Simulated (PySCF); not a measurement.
**C6H8N2O: density, localisation and related maps**

The calculation's input:

```
{"job": {"kind": "nmr", "xc": "PBE0", "basis": "pcSseg-1"}, "charge": 0, "multiplicity": 1}
C     -1.922880    -2.613630     0.153561
C     -0.819888    -1.878079     0.091259
C     -0.796460    -0.441661     0.239142
N     -1.872411     0.307160     0.452517
N     -1.450637     1.558281     0.531273
C     -0.105359     1.670931     0.374948
C      0.358821     0.388930     0.181592
O      1.617587    -0.075291    -0.024320
C      2.627765     0.901884    -0.045167
H     -2.880184    -2.152662     0.323454
H     -1.899005    -3.683330     0.037830
H      0.151090    -2.323144    -0.077861
H     -2.111794     2.300350     0.692141
H      0.387841     2.620393     0.413078
H      3.562032     0.370524    -0.217496
H      2.681939     1.436615     0.909540
H      2.464546     1.624760    -0.852123
```

Command:

```sh
OMP_NUM_THREADS=1 python probes_run.py task.json out
```

Geometry: GFN2-xTB.

Theory: PBE0/pcSseg-1, SCF density, gas phase, non-relativistic (PySCF).

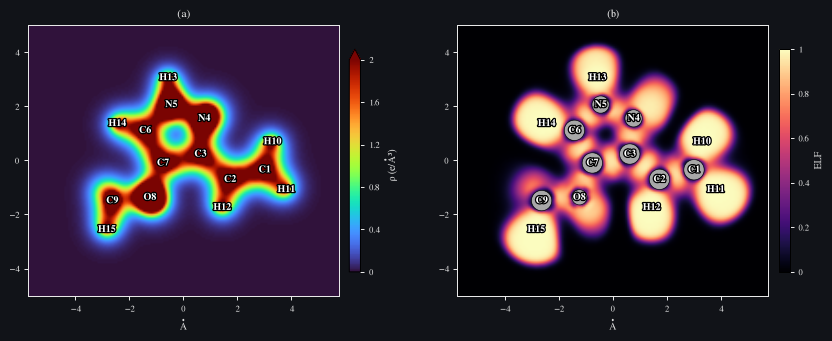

Figure 1. (a) electron density; (b) ELF on the plane of atoms C2, C3 and N4. Grey discs cover the atomic cores in the ELF map.

**Describe what can be read from this map.**

The plane passes through C, N, O and H nuclei. N–N (1.32 Å): ρ at the midpoint is about 2.6 e/Å³; the ELF peaks at about 0.90 between the atoms (a covalent bond). C–C (1.33 Å): ρ is about 2.3 e/Å³ halfway; the ELF peaks at about 0.95 between the atoms (a short, multiple covalent bond). C–N (1.33 Å): ρ is about 2.5 e/Å³ halfway; the ELF peaks at about 0.90 between the atoms (a covalent bond). C–O (1.36 Å): ρ is about 2.3 e/Å³ halfway, with its minimum of 2 e/Å³ about 0.5 Å from C; the ELF peaks at about 0.90 between the atoms; a polar covalent bond. N–H (1.01 Å): ρ at the midpoint is about 3 e/Å³; the ELF climbs to about 1 towards the hydrogen, as it does in any bond to H; an ordinary covalent bond to hydrogen. The ELF also peaks beside O8 and N4, away from the bonds: lone-pair regions.

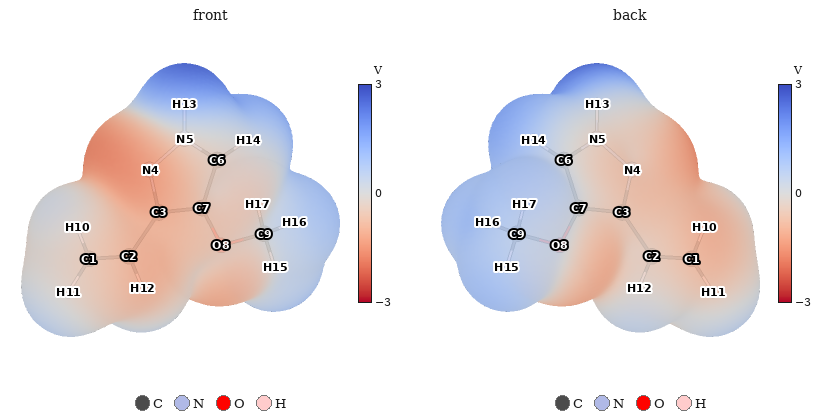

Figure 2. The electrostatic potential painted on the density surface at 0.002 e/bohr³, seen from the front and from behind; red is negative and blue positive.

**Describe the electrostatic potential map.**

The most negative region (about −1.7 V) lies over N4, the most positive (about +2.4 V) over H13. N4 is a likely acceptor of a hydrogen bond.

**How polar is the molecule by this calculation?**

Its dipole moment is 3.78 D.

The PBE0/pcSseg-1 NMR shielding run behind this (17 atoms in its input) took 34 s of wall time on one thread of Arm Neoverse V2, with a peak memory of 0.85 GiB. The host was shared, so the time is rough.
